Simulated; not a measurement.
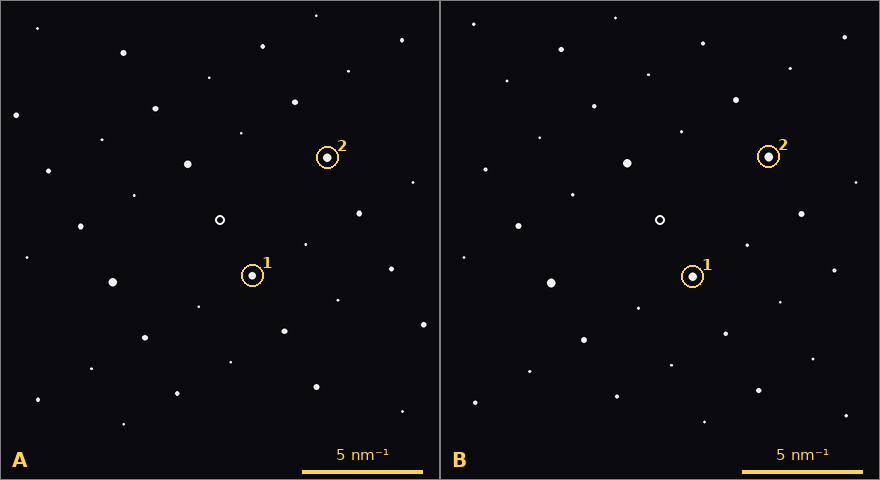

Kinematic electron diffraction patterns (200 kV, B = 0.5 Å², same scale) along [011] of the run's own cell, for the start and the end of one relaxation of LaBiOF with the program, DFT, PAW plane waves, r2scan. k mesh 9×9×3. The start is a generated model structure, and the relaxation ends in the nearest stationary point of its symmetry, not necessarily the ground state. Spot 1 is 0 -1 1 and spot 2 is 2 0 0 in both.

Start structure:

```yaml
crystal:
  lattice:
    - [2.72922, 2.72922, 0.00000]
    - [2.72922, -2.72922, 0.00000]
    - [0.00000, 0.00000, -13.83960]
  atoms:
    - { symbol: O, position: [0.25000, 0.25000, 0.00000] }
    - { symbol: O, position: [0.75000, 0.75000, 0.00000] }
    - { symbol: Bi, position: [0.25000, 0.75000, 0.90510] }
    - { symbol: Bi, position: [0.75000, 0.25000, 0.09490] }
    - { symbol: F, position: [0.25000, 0.25000, 0.50000] }
    - { symbol: F, position: [0.75000, 0.75000, 0.50000] }
    - { symbol: La, position: [0.25000, 0.75000, 0.59940] }
    - { symbol: La, position: [0.75000, 0.25000, 0.40060] }
```

Which pattern belongs to the start structure, and which to the relaxed one?

Answer. A is the start: its cell gives d(1) = 3.718 Å, d(2) = 1.930 Å and an angle of 90.0°. B is the relaxed structure, with d(1) = 3.639 Å (-2.1 %), d(2) = 1.901 Å (-1.5 %) and 90.0°.

Name reflections whose intensity changes strongly on relaxation.

Answer. 0 2 -2 goes from 19 to 5 % of the strongest spot; 2 2 -2 goes from 9.3 to 2.5 % of the strongest spot.

What did the relaxation do to the structure and the energy?

Answer. The volume changed by -11.9 % to 22.70 Å³ an atom; with the mean shift removed, the atoms moved by up to 0.44 Å relative to the cell (La most); the space group stayed P4/nmm (No. 129); the free energy fell by 180 meV an atom. Relaxed cell: a = 3.802 Å, b = 3.802 Å, c = 12.568 Å, α = 90.00°, β = 90.00°, γ = 90.00°.

Cost: the run behind this (8 atoms in its input) took 8.7 min of wall time on 2 threads of Arm Neoverse N1, with a peak memory of 1.2 GiB. The command was `dft run input.yaml --threads 2 --pin off --max-ram 2560MiB --backend cpu --events-out ev --progress --plain --runs-dir out`. The host was shared, and the program was a development build.
